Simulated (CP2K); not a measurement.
# Near-edge X-ray absorption of 3-carboxyfuran by TDDFT, part 2 of 2

Where do the core excitations of 3-carboxyfuran lie (C K edge), and which settings decide that?

CP2K 2026.2; core excitations of 3-carboxyfuran by linear-response TDDFT with core-valence separation.

So far. Step 2 (Geometry): The optimisation converged. Bond lengths (Å): O1–C2 1.224, C2–O3 1.375, C2–C4 1.473, C4–C5 1.441, C4–C8 1.375, C5–C6 1.361, C6–O7 1.385, O7–C8 1.365, O–H 0.979, C–H 1.083.

## Step 4: GW2X correction, C K edge

Level of this step: core excitations by linear-response TDDFT with core-valence separation, all-electron GAPW, PBEh(45%), GW2X correction of the core level (CP2K).

Changed: GW2X switched on. The orbitals of the earlier run with this functional and basis are copied in, so most of the SCF is skipped.

run.inp reads:

```
&GLOBAL
  PROJECT mol
  RUN_TYPE ENERGY
  PRINT_LEVEL LOW
  PREFERRED_DIAG_LIBRARY SCALAPACK
&END GLOBAL
&FORCE_EVAL
  &DFT
    BASIS_SET_FILE_NAME EMSL_BASIS_SETS
    POTENTIAL_FILE_NAME POTENTIAL
    AUTO_BASIS RI_XAS MEDIUM
    CHARGE 0
    &MGRID
      CUTOFF 300
      REL_CUTOFF 50
      NGRIDS 5
    &END MGRID
    &QS
      METHOD GAPW
    &END QS
    &POISSON
      PERIODIC NONE
      PSOLVER WAVELET
    &END POISSON
    &SCF
      SCF_GUESS RESTART
      EPS_SCF 1.0E-07
      MAX_SCF 60
    &END SCF
    &XC
      &XC_FUNCTIONAL
        &HYB_GGA_XC_PBEH
          _BETA 0.45
        &END HYB_GGA_XC_PBEH
      &END XC_FUNCTIONAL
      &HF
        FRACTION 0.45
        &MEMORY
          MAX_MEMORY 4800
        &END MEMORY
      &END HF
    &END XC
    &XAS_TDP
      &DONOR_STATES
        DEFINE_EXCITED BY_INDEX
        ATOM_LIST 2 4 5 6 8
        STATE_TYPES 1s 1s 1s 1s 1s
        N_SEARCH 8
        LOCALIZE
      &END DONOR_STATES
      TAMM_DANCOFF T
      N_EXCITED 30
      GRID C 150 200
      &KERNEL
        RI_REGION 3
        &XC_FUNCTIONAL
          &HYB_GGA_XC_PBEH
            _BETA 0.45
          &END HYB_GGA_XC_PBEH
        &END XC_FUNCTIONAL
        &EXACT_EXCHANGE
          FRACTION 0.45
        &END EXACT_EXCHANGE
      &END KERNEL
      &GW2X
      &END GW2X
    &END XAS_TDP
    &LOCALIZE
    &END LOCALIZE
  &END DFT
  &SUBSYS
    &CELL
      ABC 15 15 15
      PERIODIC NONE
    &END CELL
    &TOPOLOGY
      &CENTER_COORDINATES
      &END CENTER_COORDINATES
    &END TOPOLOGY
    &COORD
      O     2.212055   -1.241690    0.663998
      C     1.582309   -0.358634    0.097331
      O     2.215282    0.602431   -0.654505
      C     0.121324   -0.172868    0.112062
      C    -0.661334    0.855772   -0.525112
      C    -1.961065    0.593107   -0.218841
      O    -2.052727   -0.539668    0.572416
      C    -0.776407   -0.986509    0.761888
      H     3.167190    0.381485   -0.591555
      H    -0.285010    1.674759   -1.126195
      H    -2.903846    1.069138   -0.457656
      H    -0.657771   -1.877322    1.366170
    &END COORD
    &KIND O
      BASIS_SET aug-cc-pVDZ
      POTENTIAL ALL
    &END KIND
    &KIND C
      BASIS_SET aug-cc-pVDZ
      POTENTIAL ALL
    &END KIND
    &KIND H
      BASIS_SET aug-cc-pVDZ
      POTENTIAL ALL
    &END KIND
  &END SUBSYS
&END FORCE_EVAL
```

Run with:

```
$ OMP_NUM_THREADS=2 cp2k.psmp -i run.inp -o run.out
```

Numbers of over 12 decimals in the logs are rounded to 6 here.

What it wrote:

```text
 [... SCF ...]
 Total energy:                                              -418.213377
 [...]
  # Start of calculations for donor state of type 1s for atom   5 of kind C
    The following localized MO(s) have been associated with the donor state(s)
    based on the overlap with the components of a minimal STO basis:
                                             Spin   MO index     overlap(sum)
                                                1          8          0.97550
    The next best overlap for spin 1 is 0.00000 for MO with index    1
    Mulliken population analysis retricted to the associated MO(s) yields:
                                                  Spin  MO index     charge
                                                     1         8      0.974
    - GW2X correction for donor MO with spin  1 and MO index    8:
                             iteration                convergence (eV)
                                     1                       11.221962
                                     2                        1.818113
                                     3                        0.019953
                                     4                        0.000002
      Final GW2X shift for this donor MO (eV):   6.044167
    Calculations done:
    First singlet XAS excitation energy (eV):                287.962004
    Ionization potentials for XPS (GW2X):                    292.618343
  # Start of calculations for donor state of type 1s for atom   6 of kind C
    The following localized MO(s) have been associated with the donor state(s)
    based on the overlap with the components of a minimal STO basis:
                                             Spin   MO index     overlap(sum)
                                                1          6          0.98364
    The next best overlap for spin 1 is 0.00000 for MO with index    1
    Mulliken population analysis retricted to the associated MO(s) yields:
                                                  Spin  MO index     charge
                                                     1         6      0.983
    - GW2X correction for donor MO with spin  1 and MO index    6:
                             iteration                convergence (eV)
[...]
Final GW2X shift for this donor MO (eV):   5.902688
    Calculations done:
    First singlet XAS excitation energy (eV):                288.695342
    Ionization potentials for XPS (GW2X):                    293.808200
  # Computing the RI 3-center Exchange integrals for batch    2(/   3) of 1 atoms of kind: C
  # Start of calculations for donor state of type 1s for atom   8 of kind C
    The following localized MO(s) have been associated with the donor state(s)
    based on the overlap with the components of a minimal STO basis:
                                             Spin   MO index     overlap(sum)
[...]
The next best overlap for spin 1 is 0.00000 for MO with index    1
    Mulliken population analysis retricted to the associated MO(s) yields:
                                                  Spin  MO index     charge
[...]
- GW2X correction for donor MO with spin  1 and MO index    5:
                             iteration                convergence (eV)
[...]
Final GW2X shift for this donor MO (eV):   5.814396
    Calculations done:
    First singlet XAS excitation energy (eV):                287.976727
    Ionization potentials for XPS (GW2X):                    294.067434
  # Computing the RI 3-center Exchange integrals for batch    3(/   3) of 2 atoms of kind: C
  # Start of calculations for donor state of type 1s for atom   2 of kind C
    The following localized MO(s) have been associated with the donor state(s)
    based on the overlap with the components of a minimal STO basis:
                                             Spin   MO index     overlap(sum)
[...]
The next best overlap for spin 1 is 0.00000 for MO with index    1
    Mulliken population analysis retricted to the associated MO(s) yields:
                                                  Spin  MO index     charge
[...]
- GW2X correction for donor MO with spin  1 and MO index    4:
                             iteration                convergence (eV)
[...]
Final GW2X shift for this donor MO (eV):   6.576768
    Calculations done:
    First singlet XAS excitation energy (eV):                290.051233
    Ionization potentials for XPS (GW2X):                    296.739423
  # Start of calculations for donor state of type 1s for atom   4 of kind C
    The following localized MO(s) have been associated with the donor state(s)
    based on the overlap with the components of a minimal STO basis:
                                             Spin   MO index     overlap(sum)
                                                1          7          0.98281
    The next best overlap for spin 1 is 0.00000 for MO with index    1
    Mulliken population analysis retricted to the associated MO(s) yields:
                                                  Spin  MO index     charge
                                                     1         7      0.982
    - GW2X correction for donor MO with spin  1 and MO index    7:
                             iteration                convergence (eV)
[...]
3                        0.019628
                                     4                        0.000002
      Final GW2X shift for this donor MO (eV):   5.671585
    Calculations done:
    First singlet XAS excitation energy (eV):                287.460867
    Ionization potentials for XPS (GW2X):                    292.493613
  !===========================================================================!
  !     End of TDDFPT driven X-rays absorption spectroscopy calculations      !
  !===========================================================================!
 ENERGY| Total FORCE_EVAL ( QS ) energy [hartree]           -416.281452
```

Elapsed: 51 s, on 2 threads of Arm Neoverse V1, shared host; peak memory 3.1 GiB; 95 s of CPU time.

The closing ENERGY line (-416.281 Ha) differs from the SCF total energy (-418.213 Ha); it is printed after the GW2X step and isn't used here.

Against PBEh(45%) in aug-cc-pVDZ, the leading lines move by +6.58 eV (C2, to 290.05), +5.67 eV (C4, to 287.46), +6.04 eV (C5, to 287.96), +5.90 eV (C6, to 288.69) and +5.82 eV (C8, to 287.98).

```csv
atom,GW2X shift (eV),core ionisation energy (eV),leading line (eV),term value (eV)
C2,6.58,296.74,290.05,6.69
C4,5.67,292.49,287.46,5.03
C5,6.04,292.62,287.96,4.66
C6,5.90,293.81,288.69,5.12
C8,5.81,294.07,287.98,6.09
```

## Step 5: Another basis, C K edge

Changed: basis from aug-cc-pVDZ to pc-1.

run.inp reads:

```
&GLOBAL
  PROJECT mol
  RUN_TYPE ENERGY
  PRINT_LEVEL LOW
  PREFERRED_DIAG_LIBRARY SCALAPACK
&END GLOBAL
&FORCE_EVAL
  &DFT
    BASIS_SET_FILE_NAME EMSL_BASIS_SETS
    POTENTIAL_FILE_NAME POTENTIAL
    AUTO_BASIS RI_XAS MEDIUM
    CHARGE 0
    &MGRID
      CUTOFF 300
      REL_CUTOFF 50
      NGRIDS 5
    &END MGRID
    &QS
      METHOD GAPW
    &END QS
    &POISSON
      PERIODIC NONE
      PSOLVER WAVELET
    &END POISSON
    &SCF
      SCF_GUESS ATOMIC
      EPS_SCF 1.0E-07
      MAX_SCF 60
    &END SCF
    &XC
      &XC_FUNCTIONAL
        &HYB_GGA_XC_PBEH
          _BETA 0.45
        &END HYB_GGA_XC_PBEH
      &END XC_FUNCTIONAL
      &HF
        FRACTION 0.45
        &MEMORY
          MAX_MEMORY 4800
        &END MEMORY
      &END HF
    &END XC
    &XAS_TDP
      &DONOR_STATES
        DEFINE_EXCITED BY_INDEX
        ATOM_LIST 2 4 5 6 8
        STATE_TYPES 1s 1s 1s 1s 1s
        N_SEARCH 8
        LOCALIZE
      &END DONOR_STATES
      TAMM_DANCOFF T
      N_EXCITED 30
      GRID C 150 200
      &KERNEL
        RI_REGION 3
        &XC_FUNCTIONAL
          &HYB_GGA_XC_PBEH
            _BETA 0.45
          &END HYB_GGA_XC_PBEH
        &END XC_FUNCTIONAL
        &EXACT_EXCHANGE
          FRACTION 0.45
        &END EXACT_EXCHANGE
      &END KERNEL
    &END XAS_TDP
    &LOCALIZE
    &END LOCALIZE
  &END DFT
  &SUBSYS
    &CELL
      ABC 15 15 15
      PERIODIC NONE
    &END CELL
    &TOPOLOGY
      &CENTER_COORDINATES
      &END CENTER_COORDINATES
    &END TOPOLOGY
    &COORD
      O     2.212055   -1.241690    0.663998
      C     1.582309   -0.358634    0.097331
      O     2.215282    0.602431   -0.654505
      C     0.121324   -0.172868    0.112062
      C    -0.661334    0.855772   -0.525112
      C    -1.961065    0.593107   -0.218841
      O    -2.052727   -0.539668    0.572416
      C    -0.776407   -0.986509    0.761888
      H     3.167190    0.381485   -0.591555
      H    -0.285010    1.674759   -1.126195
      H    -2.903846    1.069138   -0.457656
      H    -0.657771   -1.877322    1.366170
    &END COORD
    &KIND O
      BASIS_SET pc-1
      POTENTIAL ALL
    &END KIND
    &KIND C
      BASIS_SET pc-1
      POTENTIAL ALL
    &END KIND
    &KIND H
      BASIS_SET pc-1
      POTENTIAL ALL
    &END KIND
  &END SUBSYS
&END FORCE_EVAL
```

What it wrote:

```text
 [... SCF ...]
 Total energy:                                              -418.060191
 [...]
  # Start of calculations for donor state of type 1s for atom   5 of kind C
    The following localized MO(s) have been associated with the donor state(s)
    based on the overlap with the components of a minimal STO basis:
                                             Spin   MO index     overlap(sum)
                                                1          8          0.99622
[...]
Mulliken population analysis retricted to the associated MO(s) yields:
                                                  Spin  MO index     charge
                                                     1         7      0.997
    Calculations done:
    First singlet XAS excitation energy (eV):                281.479404
  !===========================================================================!
  !     End of TDDFPT driven X-rays absorption spectroscopy calculations      !
  !===========================================================================!
 ENERGY| Total FORCE_EVAL ( QS ) energy [hartree]           -418.060191
```

Elapsed: 59 s, on 2 threads; peak memory 1.8 GiB; 1.7 min of CPU time.

Against PBEh(45%) in aug-cc-pVDZ, the leading lines move by -0.20 eV (C2, to 283.27), -0.31 eV (C4, to 281.48), -0.30 eV (C5, to 281.62), -0.34 eV (C6, to 282.45) and -0.32 eV (C8, to 281.84); the strength of C2's goes from 0.0697 to 0.0760. The next line of C2 over the strength cut lies 4.91 eV higher, against 4.78.

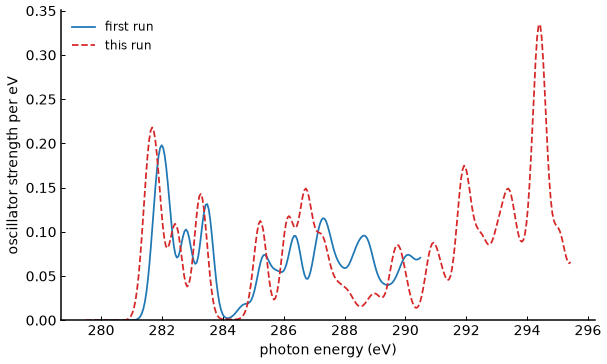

This run beside the first.

## Step 6: The C K edge level by level

```csv
level,exact exchange (%),C2 (eV),C4 (eV),C5 (eV),C6 (eV),C8 (eV)
PBEh(45%),45,283.47,281.79,281.92,282.79,282.16
PBEh(45%) + GW2X,45,290.05,287.46,287.96,288.69,287.98
```

Leading lines.

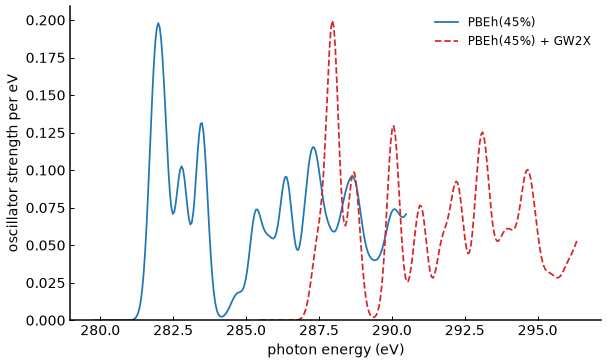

The spectrum at each level.

## Step 7: Results

| Quantity | Value |
| --- | --- |
| C 1s ionisation energy, PBEh(45%) + GW2X | C2 296.74, C4 292.49, C5 292.62, C6 293.81 and C8 294.07 eV |
| C K edge, leading lines, PBEh(45%) + GW2X | C2 290.05 eV, C4 287.46 eV, C5 287.96 eV, C6 288.69 eV and C8 287.98 eV |

What this shows: At PBEh(45%) + GW2X the leading lines run from C4 (bonded to 3 C) to C2 (bonded to C and 2 O) over 2.59 eV. Not shown: PBE at the C K edge, which gave a spurious low root or one that runs against the share of exact exchange. Lines are vertical, at one geometry, with no vibrational structure. GW2X ionisation energies and lines can be off by 1 to 2 eV either way, and a good line position may hide errors that cancel. These values hold no scalar relativity, about 0.1 eV for C 1s. Rydberg lines, and the discretised continuum above threshold, depend on the basis and the box.

[Banner, clock and machine lines of the logs are left out without a mark of their own.]

[Logs are printed without paths, hosts, clocks, repeated set-up lines and the standing remarks that a program may print on its own settings, such as how far it seeks lower states.]

[Hosts, paths, dates, database ids (printed as entryN), source tags and the programs' standing remarks are cut or masked in the printed files.]
